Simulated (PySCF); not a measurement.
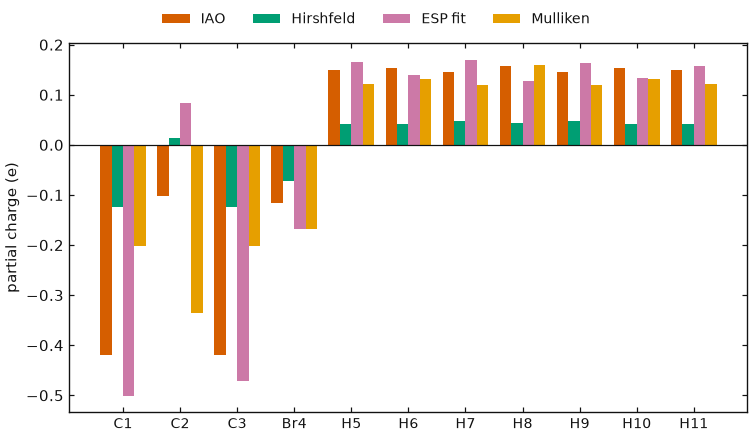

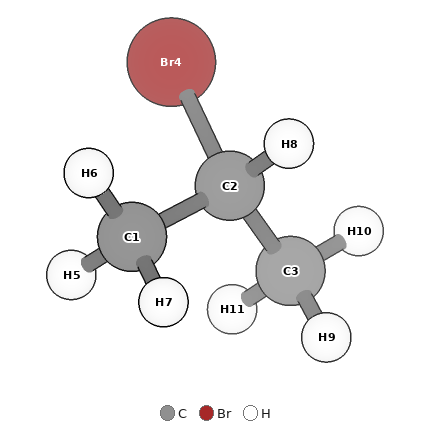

Atomic charges of C₃H₇Br, SMILES CC(C)Br by 4 schemes, PBE0/pcSseg-1 in PySCF, at a GFN2-xTB geometry (no frequency check).

Which atom is the most negative in each scheme?

Answer. IAO: C1 (−0.42 e) and C3 (−0.42 e); Hirshfeld: C1 (−0.12 e) and C3 (−0.12 e); ESP fit: C1 (−0.50 e) and C3 (−0.47 e); Mulliken: C2 (−0.34 e).

Which scheme gives the smallest charges overall?

Answer. Hirshfeld: mean absolute charge Hirshfeld 0.06, Mulliken 0.16, IAO 0.19, ESP fit 0.21 e.

Known limits of this run: the tight-binding geometry is rougher than a DFT one and adds to the error.

The PBE0/pcSseg-1 NMR shielding run behind this (11 atoms in its input) took 13 s on one thread of Arm Neoverse V1, with a peak memory of 0.65 GiB. The host was shared, so the time is rough.
